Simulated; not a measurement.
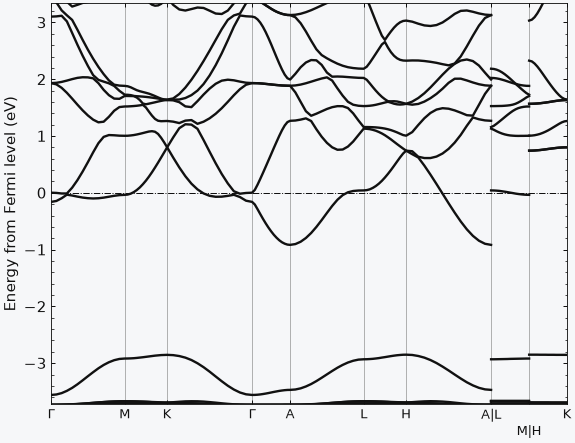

Band structure. Energies are counted from the Fermi level.

What lattice type does the k path imply?

Answer. A hexagonal (primitive) lattice: the path Γ–M–K–Γ–A–L–H–A|L–M|H–K runs through the special points of its Brillouin zone.

System: Cs2Au, space group P-3m1, 3 atoms in the cell.

```
Cs Au
1.0
     5.26220    0.00000    0.00000
    -2.63110    4.55720    0.00000
     0.00000    0.00000    8.81098
Cs Au
2 1
Direct
  0.33333 0.66667 0.22606
  0.66667 0.33333 0.77394
  0.00000 0.00000 0.00000
```

Level of theory: DFT PBE, scalar-relativistic, plane waves, PAW, no spin polarisation, 12×12×6 k mesh, 420 eV cutoff, Gaussian smearing of 0.1 eV.

Does this material conduct, going by its bands?

Answer. A metal: bands cross the Fermi level along this path.

The structure is an invented one, so it need not be a known or stable phase. Spin-orbit coupling is left out, which matters for Au.

The PBE single point behind this (3 atoms in its input) needed 2 min (wall time) on one thread of Intel Xeon Platinum 8259CL (Skylake/Cascade Lake), with a peak memory of 0.98 GiB. The host was shared with other jobs. The program was a development build.
